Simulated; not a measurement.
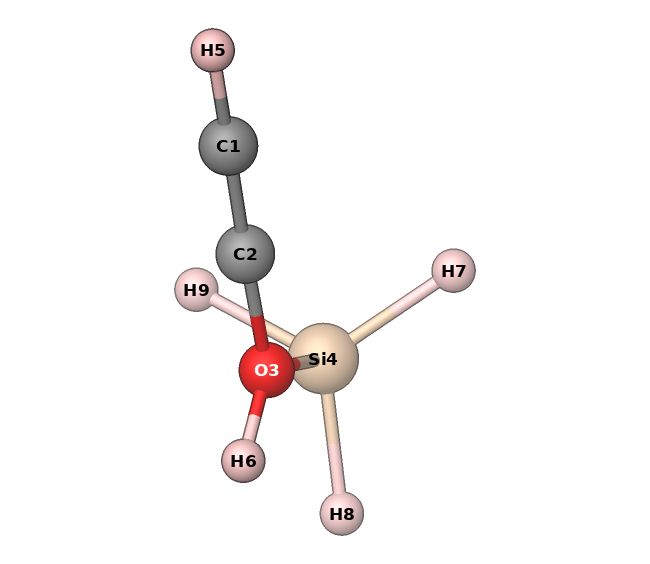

Si4 lies behind O3. The molecule seen a little off the O3–Si4 bond, O3 in front. Atoms fade into the background with distance from the viewer. Charge +1, singlet. Computed geometry: PBE-D4/def2-SVP optimisation. No frequency run is at hand to confirm it as a minimum.

What is the torsion angle C2–O3–Si4–H7? The sign is positive where the front bond must turn clockwise to cover the back bond.

55°, synclinal (gauche).

Run time: the calculation behind this (9 atoms in its input) needed 28 s (wall time) on 2 threads of Arm Neoverse V1. The host was shared with other jobs. The program was a development build.
